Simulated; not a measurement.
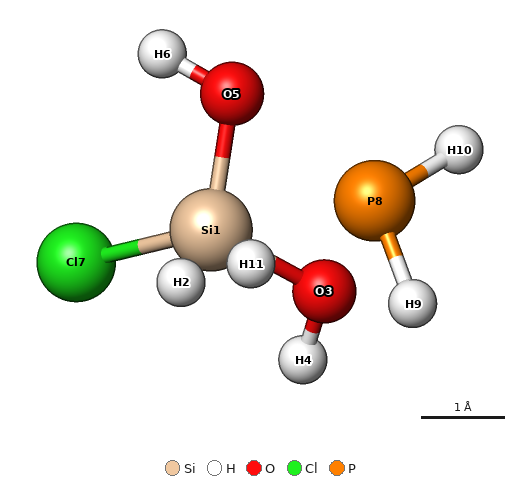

Fig. 1: The input geometry (ball-and-stick view, seen at a tilt; atoms are numbered from 1 in the order of the input).

**Run report: SiPH₆ClO₂, geometry relaxation (part 1 of 2)**

- system: SiPH₆ClO₂
- method: RKS CAM-B3LYP-D4/def2-SVP

The input holds or restrains some coordinates. It belongs to a series of runs on one base structure; here: pulled along the bonds that form and break, towards end B. Figures and captions count atoms from 1; the log counts them from 0 in places.

## The input
```yaml
crystal:
  periodic: [false, false, false]
  atoms:
    - { symbol: Si, position_ang: [0.0, 0.0, 0.0] }
    - { symbol: H, position_ang: [0.0, 0.0, 1.81] }
    - { symbol: O, position_ang: [1.5842, 0.0, -0.5594] }
    - { symbol: H, position_ang: [1.9006, -0.9521, -0.6761] }
    - { symbol: O, position_ang: [-0.7913, 1.3709, -0.5594] }
    - { symbol: H, position_ang: [-1.7491, 1.1401, -0.7818] }
    - { symbol: Cl, position_ang: [-1.0032, -1.7381, -0.7093] }
    - { symbol: P, position_ang: [1.3006, 1.9614, 0.782] }
    - { symbol: H, position_ang: [2.3929, 1.5203, 1.5749] }
    - { symbol: H, position_ang: [1.7909, 2.6825, -0.3388] }
    - { symbol: H, position_ang: [0.5245, 0.791, 1.8858] }
basis:
  gaussian: { orbitals: def2-SVP }
hamiltonian:
  xc: cam_b3lyp
  dispersion: d4
relax:
  f_tol: 0.15
  max_steps: 25
  restrain:
    - { distance: [0, 7], at: 2.18, k: 30.0 }
    - { distance: [10, 1], at: 0.66, k: 30.0 }
    - { distance: [0, 1], at: 2.66, k: 30.0 }
    - { distance: [10, 7], at: 2.62, k: 30.0 }
output:
  orbitals: {}
```

Launch command:
```bash
dft run input.yaml --threads 4 --pin off --max-ram 5120MiB --backend cpu --events-out ev --progress --plain --runs-dir out
```

## Output
```
The last accepted step is kept in [file] (removed where the run ends without a failure and the disk answers)
Engine: dft, x86_64-unknown-linux-gnu
Functional definition: CAM-B3LYP
  parameter alpha = 0.19
  parameter beta = 0.46
  parameter omega = 0.33/bohr
  parameter ac = 0.81
  exchange = (1 - alpha - beta)*b88_x + beta*b88_x_sr(omega) + alpha*exact_x + beta*exact_x_lr(omega)
  correlation = (1 - ac)*vwn5_c + ac*lyp_c
1132 factors; integrals over basis functions are off by at most 4.0e-4 eV
402 factors; integrals over basis functions are off by at most 7.7e-7 eV
mean field evaluation 1: about -33856.7445 eV, gradient 6.5e1 eV
mean field evaluation 2: about -33843.6093 eV, gradient 1.1e2 eV
mean field evaluation 4: about -33864.8321 eV, gradient 2.4e0 eV
mean field evaluation 8: about -33864.8501 eV, gradient 1.0e-1 eV
mean field evaluation 16: about -33864.8503 eV, gradient 1.2e-3 eV
mean field -33864.85033730 eV, -1244.5102954759 hartree, gradient 4.4e-5 eV, S^2 0.000000; 0 other end points of the search recorded, 0 dependent functions left out
the calculation of the forces begins
reference -33864.85046528 eV, -1244.5103001789 hartree; 34, 34 occupied and 78, 78 virtual orbitals, 1132 factors
relax step   1: F+E_penalty+E_count = -33865.11950192 eV  Δ(F+E_penalty+E_count) = +0.000e0 eV  max|allowed force component| = 5.036e0 eV/Å  E_restraint = 23.89519310 eV  max|allowed force component, restraints' pulls added| = 2.632e1 eV/Å  Δτ_max = 0.0000 Å  (33 SCF iters, accepted)
  distance Si 0 - P 7 = 2.4800 Å
  distance H 10 - H 1 = 0.9521 Å
  distance Si 0 - H 1 = 1.8100 Å
  distance H 10 - P 7 = 1.7862 Å
these checks for a lower state are left out or cut short: starts, cluster_reference, orbital_swaps, neighbouring_geometries, increment
1132 factors; integrals over basis functions are off by at most 4.1e-4 eV
402 factors; integrals over basis functions are off by at most 7.7e-7 eV
mean field -33865.57162091 eV, -1244.5368021595 hartree, gradient 2.4e-5 eV, S^2 0.000000; 0 other end points of the search recorded, 0 dependent functions left out
[... from here on the field's lines of each further geometry are left out, up to the last ...]
relax step   2: F+E_penalty+E_count = -33865.84312001 eV  Δ(F+E_penalty+E_count) = -7.236e-1 eV  max|allowed force component| = 3.853e0 eV/Å  E_restraint = 10.45517573 eV  max|allowed force component, restraints' pulls added| = 1.720e1 eV/Å  Δτ_max = 0.1948 Å  (37 SCF iters, accepted)
relax step   3: F+E_penalty+E_count = -33866.33478620 eV  Δ(F+E_penalty+E_count) = -4.917e-1 eV  max|allowed force component| = 5.434e0 eV/Å  E_restraint = 3.10677080 eV  max|allowed force component, restraints' pulls added| = 8.765e0 eV/Å  Δτ_max = 0.1947 Å  (38 SCF iters, accepted)
relax step   4: F+E_penalty+E_count = -33868.00810774 eV  Δ(F+E_penalty+E_count) = -1.673e0 eV  max|allowed force component| = 3.828e0 eV/Å  E_restraint = 0.38671035 eV  max|allowed force component, restraints' pulls added| = 3.202e0 eV/Å  Δτ_max = 0.1945 Å  (33 SCF iters, accepted)
relax step   5: F+E_penalty+E_count = -33869.10208270 eV  Δ(F+E_penalty+E_count) = -1.094e0 eV  max|allowed force component| = 2.364e0 eV/Å  E_restraint = 0.07724597 eV  max|allowed force component, restraints' pulls added| = 1.089e0 eV/Å  Δτ_max = 0.1948 Å  (31 SCF iters, accepted)
relax step   6: F+E_penalty+E_count = -33869.59857281 eV  Δ(F+E_penalty+E_count) = -4.965e-1 eV  max|allowed force component| = 1.813e0 eV/Å  E_restraint = 0.08750795 eV  max|allowed force component, restraints' pulls added| = 9.803e-1 eV/Å  Δτ_max = 0.1999 Å  (29 SCF iters, accepted)
relax step   7: F+E_penalty+E_count = -33869.95889219 eV  Δ(F+E_penalty+E_count) = -3.603e-1 eV  max|allowed force component| = 1.016e0 eV/Å  E_restraint = 0.11141556 eV  max|allowed force component, restraints' pulls added| = 1.376e0 eV/Å  Δτ_max = 0.1997 Å  (29 SCF iters, accepted)
relax step   8: F+E_penalty+E_count = -33870.30836548 eV  Δ(F+E_penalty+E_count) = -3.495e-1 eV  max|allowed force component| = 1.044e0 eV/Å  E_restraint = 0.10066918 eV  max|allowed force component, restraints' pulls added| = 1.210e0 eV/Å  Δτ_max = 0.2000 Å  (28 SCF iters, accepted)
relax step   9: F+E_penalty+E_count = -33870.52869687 eV  Δ(F+E_penalty+E_count) = -2.203e-1 eV  max|allowed force component| = 1.200e0 eV/Å  E_restraint = 0.07165581 eV  max|allowed force component, restraints' pulls added| = 6.211e-1 eV/Å  Δτ_max = 0.1949 Å  (29 SCF iters, accepted)
relax step  10: F+E_penalty+E_count = -33870.68091444 eV  Δ(F+E_penalty+E_count) = -1.522e-1 eV  max|allowed force component| = 1.237e0 eV/Å  E_restraint = 0.07510182 eV  max|allowed force component, restraints' pulls added| = 4.977e-1 eV/Å  Δτ_max = 0.1999 Å  (29 SCF iters, accepted)
relax step  11: F+E_penalty+E_count = -33870.69781329 eV  Δ(F+E_penalty+E_count) = -1.690e-2 eV  max|allowed force component| = 1.466e0 eV/Å  E_restraint = 0.06707292 eV  max|allowed force component, restraints' pulls added| = 1.643e-1 eV/Å  Δτ_max = 0.1222 Å  (25 SCF iters, accepted)
relax step  12: F+E_penalty+E_count = -33870.70420506 eV  Δ(F+E_penalty+E_count) = -6.392e-3 eV  max|allowed force component| = 1.490e0 eV/Å  E_restraint = 0.06765541 eV  max|allowed force component, restraints' pulls added| = 1.917e-1 eV/Å  Δτ_max = 0.0999 Å  (25 SCF iters, accepted)
relax step  13: F+E_penalty+E_count = -33870.71616024 eV  Δ(F+E_penalty+E_count) = -1.196e-2 eV  max|allowed force component| = 1.449e0 eV/Å  E_restraint = 0.07140799 eV  max|allowed force component, restraints' pulls added| = 3.058e-1 eV/Å  Δτ_max = 0.0678 Å  (25 SCF iters, accepted)
relax step  14: F+E_penalty+E_count = -33870.73481181 eV  Δ(F+E_penalty+E_count) = -1.865e-2 eV  max|allowed force component| = 1.515e0 eV/Å  E_restraint = 0.06415378 eV  max|allowed force component, restraints' pulls added| = 9.106e-2 eV/Å  Δτ_max = 0.2000 Å  (28 SCF iters, accepted)
relax step  15: F+E_penalty+E_count = -33870.76872514 eV  Δ(F+E_penalty+E_count) = -3.391e-2 eV  max|allowed force component| = 1.285e0 eV/Å  E_restraint = 0.08401385 eV  max|allowed force component, restraints' pulls added| = 6.785e-1 eV/Å  Δτ_max = 0.1925 Å  (28 SCF iters, accepted)
relax step  16: F+E_penalty+E_count = -33870.78736312 eV  Δ(F+E_penalty+E_count) = -1.864e-2 eV  max|allowed force component| = 1.057e0 eV/Å  E_restraint = 0.08663062 eV  max|allowed force component, restraints' pulls added| = 7.227e-1 eV/Å  Δτ_max = 0.1794 Å  (28 SCF iters, accepted)
relax step  17: F+E_penalty+E_count = -33870.79348111 eV  Δ(F+E_penalty+E_count) = -6.118e-3 eV  max|allowed force component| = 1.203e0 eV/Å  E_restraint = 0.06849739 eV  max|allowed force component, restraints' pulls added| = 3.470e-1 eV/Å  Δτ_max = 0.1259 Å  (25 SCF iters, accepted)
the calculation of the forces begins
reference -33870.53807370 eV, -1244.7193159333 hartree; 34, 34 occupied and 78, 78 virtual orbitals, 1132 factors
relax step  18: F+E_penalty+E_count = -33870.81490713 eV  Δ(F+E_penalty+E_count) = -2.143e-2 eV  max|allowed force component| = 1.224e0 eV/Å  E_restraint = 0.06064650 eV  max|allowed force component, restraints' pulls added| = 1.432e-1 eV/Å  Δτ_max = 0.2000 Å  (28 SCF iters, accepted)
```

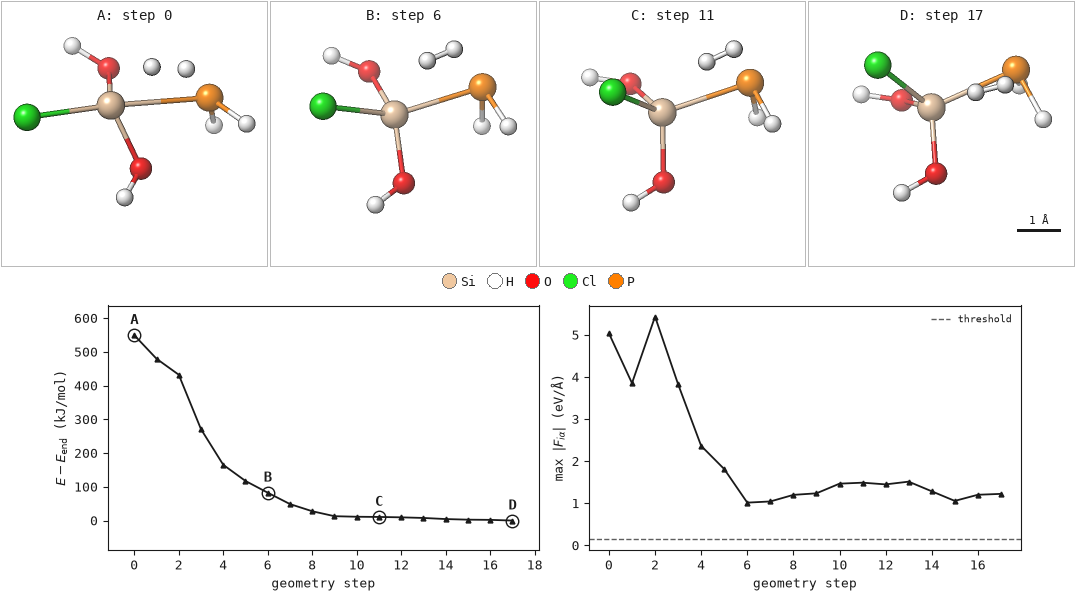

Fig. 2: Frames of the restrained relaxation (ball-and-stick view, seen at a tilt) above the curves, on which the letters mark them (the first geometry is step 0 here and step 1 in the log).

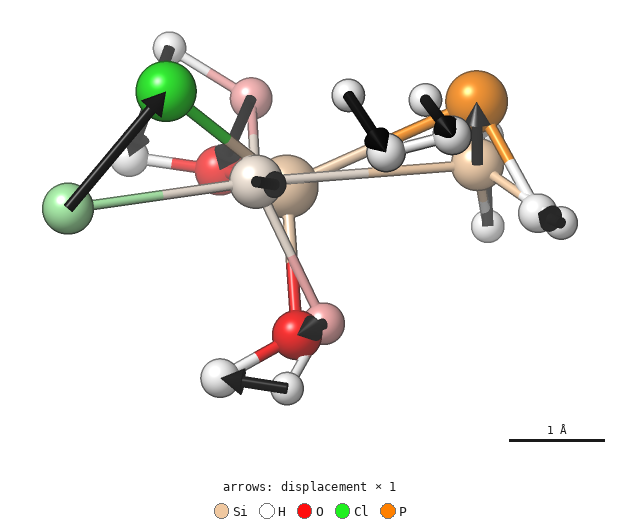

Fig. 3: Start (faint) and end (solid) with the displacements as black arrows, at true length (ball-and-stick view, seen at a tilt). The two geometries are laid on each other by the best rigid fit. Cl7 moves most after the best rigid fit: 1.61 Å. Largest moves by element: Cl 1.61 Å, H 1.36 Å, O 1.02 Å, P 0.67 Å, Si 0.63 Å. Distances before and after: Si1–P8 2.480 → 2.197 Å, H2–H11 0.952 → 0.719 Å, O5–H6 1.010 → 0.965 Å, O3–H4 1.010 → 0.965 Å. New bonds form: H2–H11 (0.95 → 0.72 Å). Among the angles that change: Cl7–Si1–P8 176.5° → 114.1°, O3–Si1–P8 67.1° → 110.5°, O5–Si1–P8 72.9° → 105.9°. After 17 geometry steps the energy has fallen by 549.5 kJ/mol. Largest force component: 5 eV/Å at the start, 1.2 eV/Å at the end. (Atoms are counted from 1 in the order of the input.)

```
  distance Si 0 - P 7 = 2.1974 Å
  distance H 10 - H 1 = 0.7192 Å
  distance Si 0 - H 1 = 2.6740 Å
  distance H 10 - P 7 = 2.6263 Å
1132 factors; integrals over basis functions are off by at most 4.5e-4 eV
402 factors; integrals over basis functions are off by at most 7.6e-7 eV
mean field -33870.53795379 eV, -1244.7193115265 hartree, gradient 1.3e-5 eV, S^2 0.000000; 1 other end points of the search recorded, 0 dependent functions left out
the calculation of the forces begins
reference -33870.53807370 eV, -1244.7193159333 hartree; 34, 34 occupied and 78, 78 virtual orbitals, 1132 factors
Total energy: -33870.81502705 eV, -1244.7294937810 hartree
Atom 0 at     0.217439     0.558797    -0.226057 Å, force    -0.184667    -0.196879    -0.655673 eV/Å
Atom 1 at     0.679825    -0.477080     2.195379 Å, force    -0.685568    -1.224181    -0.770816 eV/Å
Atom 2 at     1.488902    -0.439527    -0.559598 Å, force    -0.143228     0.024797     0.009904 eV/Å
Atom 3 at     1.313969    -1.265432    -1.027843 Å, force     0.020433     0.048363     0.037845 eV/Å
Atom 4 at    -0.401503     1.326493    -1.552341 Å, force    -0.018143    -0.115559    -0.011045 eV/Å
Atom 5 at    -1.128198     0.907904    -2.029322 Å, force     0.053640     0.023385     0.034330 eV/Å
Atom 6 at    -1.337735    -0.634845     0.484997 Å, force    -0.018846    -0.019674    -0.042928 eV/Å
Atom 7 at     0.832284     2.149748     1.159305 Å, force     0.161392     0.467414     0.187291 eV/Å
Atom 8 at     2.154085     1.643176     1.268281 Å, force     0.036815     0.031768     0.017189 eV/Å
Atom 9 at     1.136532     3.017623     0.071522 Å, force    -0.002645     0.028626     0.017449 eV/Å
Atom 10 at     0.994499    -0.010856     2.643578 Å, force     0.780815     0.931940     1.176454 eV/Å
Dipole moment:     0.000974    -0.247963    -0.358712 e Å
```

## Trajectory as extended XYZ (Å, eV, eV/Å), 18 frames, from step=1 to step=18
```
11
Properties=species:S:1:pos:R:3:forces:R:3 step=1 energy=-33865.11950
Si    0.0000    0.0000    0.0000    2.3790   2.9810  -0.2055
H     0.0000    0.0000    1.8100   -0.2570  -0.6069   0.1187
O     1.5842    0.0000   -0.5594    0.2141  -5.0364  -1.2624
H     1.9006   -0.9521   -0.6761   -0.0061   1.0766  -0.5357
O    -0.7913    1.3709   -0.5594   -3.2591  -2.1091  -0.5382
H    -1.7491    1.1401   -0.7818    1.3528   0.7072   0.0394
Cl   -1.0032   -1.7381   -0.7093    0.4056   0.9506   0.7146
P     1.3006    1.9614    0.7820   -0.2161   1.1378   2.4241
H     2.3929    1.5203    1.5749    0.7474   0.1013  -0.8474
H     1.7909    2.6825   -0.3388   -0.0288   0.2136   0.4801
H     0.5245    0.7910    1.8858   -1.3318   0.5844  -0.3876
11
Properties=species:S:1:pos:R:3:forces:R:3 step=2 energy=-33865.84312
Si    0.0491    0.0666   -0.1168    1.6228   2.5181   0.2291
H     0.0070    0.0082    1.9925   -0.3387  -0.7049   0.7359
O     1.6154   -0.0281   -0.5899    0.7643  -3.7129  -1.7402
H     1.9046   -0.9604   -0.6841    0.5236   0.0615  -0.6950
O    -0.8186    1.3831   -0.5786   -2.9271  -1.3303  -1.1244
H    -1.7501    1.1417   -0.7847    0.3425   0.5570  -0.3781
Cl   -0.9955   -1.7222   -0.7015    0.5490   1.1419   0.6864
P     1.3237    1.9983    0.6975   -1.6206   0.3641   3.8533
H     2.3941    1.5259    1.5570    0.3242   0.1378  -1.1998
H     1.8004    2.6983   -0.3544    1.2933   0.6779  -1.1836
H     0.4201    0.6646    1.9909   -0.5332   0.2899   0.8165
11
Properties=species:S:1:pos:R:3:forces:R:3 step=3 energy=-33866.33479
Si    0.1104    0.1618   -0.2189    0.8602   1.4204   1.0487
H    -0.0084   -0.0123    2.1563   -2.4592  -4.0468   0.5406
O     1.6466   -0.0599   -0.6305    1.2353  -2.7013  -1.8681
H     1.9156   -0.9753   -0.6962    0.7374  -1.0129  -0.7866
O    -0.8564    1.3905   -0.6100   -2.1066  -0.3609  -1.1915
H    -1.7621    1.1419   -0.7962   -0.8241   0.1867  -0.6471
Cl   -0.9805   -1.6941   -0.6880    0.8730   1.6023   0.7675
P     1.3133    2.0299    0.6302   -1.7177   0.3589   5.4335
H     2.3901    1.5295    1.5308   -0.2682   0.2811  -1.5347
H     1.8332    2.7081   -0.3853    1.6305   0.5631  -2.0197
H     0.3484    0.5560    2.1357    2.0394   3.7094   0.2574
11
Properties=species:S:1:pos:R:3:forces:R:3 step=4 energy=-33868.00811
Si    0.2042    0.3021   -0.2388    0.5904   0.5183  -0.1234
H    -0.0634   -0.1063    2.3174   -2.0722  -3.4358   0.3500
O     1.6972   -0.1225   -0.7273    0.3409  -1.2391  -0.8845
H     1.9314   -1.0465   -0.7306    0.2402  -0.8961  -0.6306
O    -0.9066    1.4057   -0.6836   -0.8554  -0.2715  -0.6402
H    -1.8069    1.1234   -0.8231   -0.7145  -0.1535  -0.5875
Cl   -0.9208   -1.5895   -0.6404    0.8919   1.5373   0.9571
P     1.2654    2.1149    0.6503   -0.5441   0.6402   3.8277
H     2.3735    1.5408    1.4632   -0.5328   0.3458  -1.2436
H     1.8830    2.6825   -0.4399    0.7915  -0.2395  -0.9941
H     0.2928    0.4715    2.2808    1.8642   3.1941  -0.0309
```

The CAM-B3LYP-D4/def2-SVP relaxation behind this (11 atoms in its input) took 16 s of wall time on 4 threads of AMD EPYC 9R45 (Zen 5), with a peak memory of 0.36 GiB. The host was shared with other jobs. The program was a development build.
